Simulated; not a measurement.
**PH$_{2}$: single-point calculation**

- system: PH$_{2}$, multiplicity 2
- method: HF/def2-SVP, UHF

The geometry was optimised with B3LYP/def2-SVP.

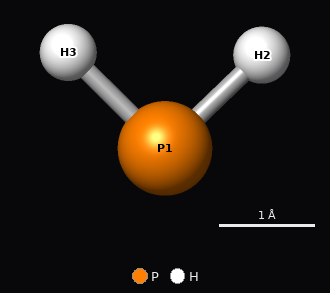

Fig. 1: The input geometry (ball-and-stick view, seen on its broad side; atoms are numbered from 1 in the order of the input).

Key numbers

| quantity | value |
| --- | --- |
| outcome | converged |
| total energy | −341.763314 hartree |
| basis functions | 28 |
| ⟨S²⟩ | 0.763 |
| SCF solution under orbital rotations | stable |
| hardware | 8 threads of Arm Neoverse V2, 24 GiB of memory available, shared host |
| peak memory | 0.085 GiB |

The input
```yaml
crystal:
  periodic: [false, false, false]
  atoms:
    - {symbol: P, position_ang: [-0.668438, 0.412330, 1.779198]}
    - {symbol: H, position_ang: [-0.838035, 1.816244, 1.536553]}
    - {symbol: H, position_ang: [-2.044997, 0.153196, 1.468469]}
basis:
  gaussian:
    orbitals: def2-SVP
total_charge: 0
magnetization:
  spin_polarized: true
  initial_magnetization: 1
hamiltonian:
  xc: hf
```

Launch command:
```bash
dft run molecule.yaml --threads 8 --pin off --max-ram 17400MiB --events-out events.jsonl --progress --plain --runs-dir runs
```

Output
```
Functional definition: HF
  name "HF"
  exchange = exact_x
  correlation = 0
264 factors; integrals over basis functions are off by at most 8.4e-4 eV
mean field evaluation 1: about -9299.4298 eV, gradient 6.2e0 eV
mean field evaluation 2: about -9299.4305 eV, gradient 6.2e0 eV
mean field evaluation 4: about -9299.8498 eV, gradient 4.8e-1 eV
mean field evaluation 8: about -9299.8535 eV, gradient 9.9e-6 eV
mean field -9299.85353156 eV, -341.7633136177 hartree, gradient 1.0e-5 eV, S^2 0.763325; 0 other end points of the search recorded, 0 dependent functions left out
reference -9299.85353156 eV, -341.7633136177 hartree; 9, 8 occupied and 19, 20 virtual orbitals, 264 factors
Total energy: -9299.85353156 eV, -341.7633136177 hartree
```

Timing: the run behind this (3 atoms in its input) took 0.08 s of wall time on 8 threads of Arm Neoverse V2. The machine was shared, so the time is rough. The program was a development build.
